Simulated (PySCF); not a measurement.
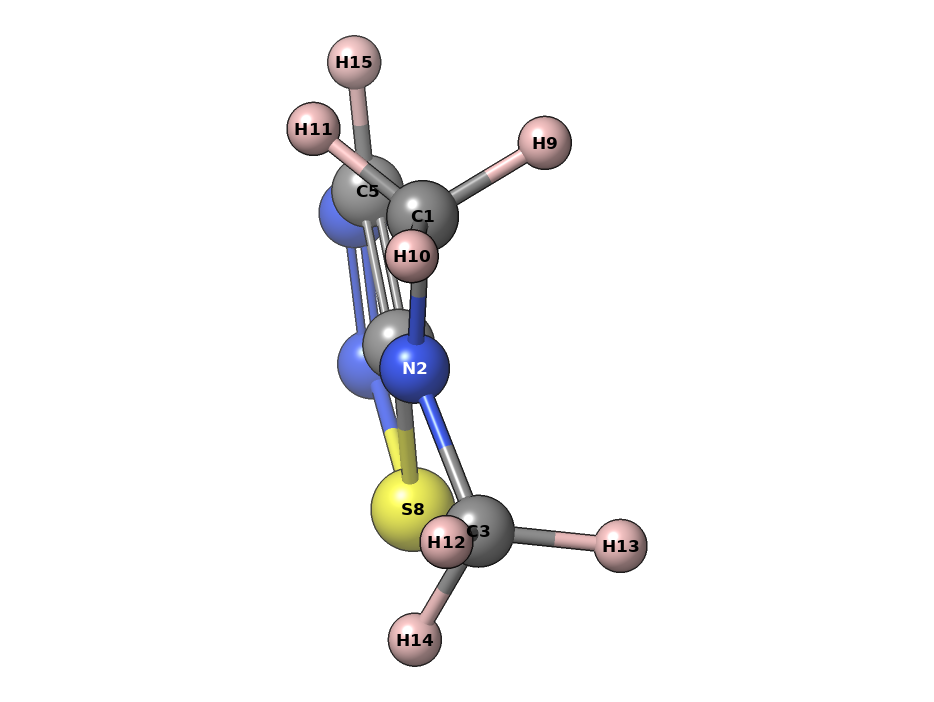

C4 lies behind N2. The molecule seen nearly along the N2–C4 bond, N2 in front. Atoms fade into the background with distance from the viewer. The computed structure is the end point of a PBE0-D3(BJ)/def2-SVP optimisation. No frequency run is at hand to confirm it as a minimum.

**What is the torsion angle C1–N2–C4–S8? The sign is positive where the front bond must turn clockwise to cover the back bond.**

172°, antiperiplanar (anti).

Timing: the PBE0-D3(BJ)/def2-SVP geometry optimisation behind this (15 atoms in its input) took 2.4 min of wall time on one thread of Intel Xeon Platinum 8259CL, with a peak memory of 0.62 GiB. The host was shared, so the time is rough.
